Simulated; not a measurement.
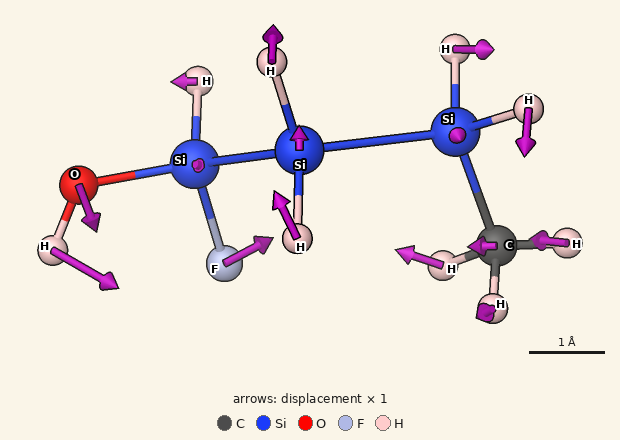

A relaxation of CH₉FOSi₃. The starting structure is drawn; purple arrows show the displacements, at their true length. The two geometries are superimposed by the best rigid fit.

A ball-and-stick model, seen from a free direction.

The run prepares the start of a later molecular dynamics calculation, from a guessed geometry.

All numbers below come from RKS PBE-D4/STO-3G.

Input
```yaml
crystal:
  periodic: [false, false, false]
  atoms:
    - { symbol: C, position_ang: [-0.793, -2.0718, 0.8189] }
    - { symbol: Si, position_ang: [0.7351, -1.6039, -0.0461] }
    - { symbol: Si, position_ang: [1.2015, 0.6278, 0.2424] }
    - { symbol: Si, position_ang: [-0.3513, 1.7532, -0.884] }
    - { symbol: O, position_ang: [-0.2759, 3.3819, -0.7462] }
    - { symbol: F, position_ang: [-1.8618, 1.3915, -0.2706] }
    - { symbol: H, position_ang: [-1.66, -1.4644, 0.3995] }
    - { symbol: H, position_ang: [-0.7507, -1.7956, 1.8725] }
    - { symbol: H, position_ang: [-1.0654, -3.0746, 0.7378] }
    - { symbol: H, position_ang: [0.639, -1.903, -1.4738] }
    - { symbol: H, position_ang: [1.8295, -2.4333, 0.5309] }
    - { symbol: H, position_ang: [1.2558, 0.9705, 1.7284] }
    - { symbol: H, position_ang: [2.5383, 0.9633, -0.3096] }
    - { symbol: H, position_ang: [-0.442, 1.4067, -2.3037] }
    - { symbol: H, position_ang: [-1.0209, 3.8009, -0.2671] }
basis:
  gaussian: { orbitals: STO-3G }
hamiltonian:
  xc: pbe
  dispersion: d4
relax:
  f_tol: 0.02
  max_steps: 40
scf:
  lower_state_search: "off"
output:
  orbitals: {}
```

Command:
```bash
dft run input.yaml --threads 1 --pin off --max-ram 2048MiB --backend cpu --events-out ev --progress --plain --runs-dir out
```

> What happened in the run?

After 22 accepted moves (23 points after the start) the energy has fallen by 0.890 eV. Largest force component: 3.3 eV/Å at the start, 0.019 eV/Å at the end. The line search rejected the trial step at point 14 of the run, counted from 0. The atom that moves furthest after the best rigid fit is H15 (1.22 Å). By element the largest moves are H 1.22 Å, F 0.81 Å, O 0.74 Å, C 0.44 Å, Si 0.36 Å. Near-neighbour distances that change, for instance: Si4–O5 1.636 → 1.730 Å, C1–Si2 1.817 → 1.887 Å, Si3–H12 1.526 → 1.458 Å, Si3–Si4 2.224 → 2.285 Å. Bond angles that change, for instance: Si4–O5–H15 115.6° → 103.7°, O5–Si4–H14 108.7° → 102.9°, Si4–Si3–H12 113.9° → 108.6°. Among other motions, groups turn about Si4–O5 by about 65°, Si3–Si4 by about 35°, Si2–Si3 by about 30°. The run took 59 s on 1 thread of Intel(R) Xeon(R) Platinum 8488C (Sapphire Rapids), on a shared host, peak memory 0.16 GiB.

Limits of the set-up: STO-3G is a minimal basis, so the numbers are rough.
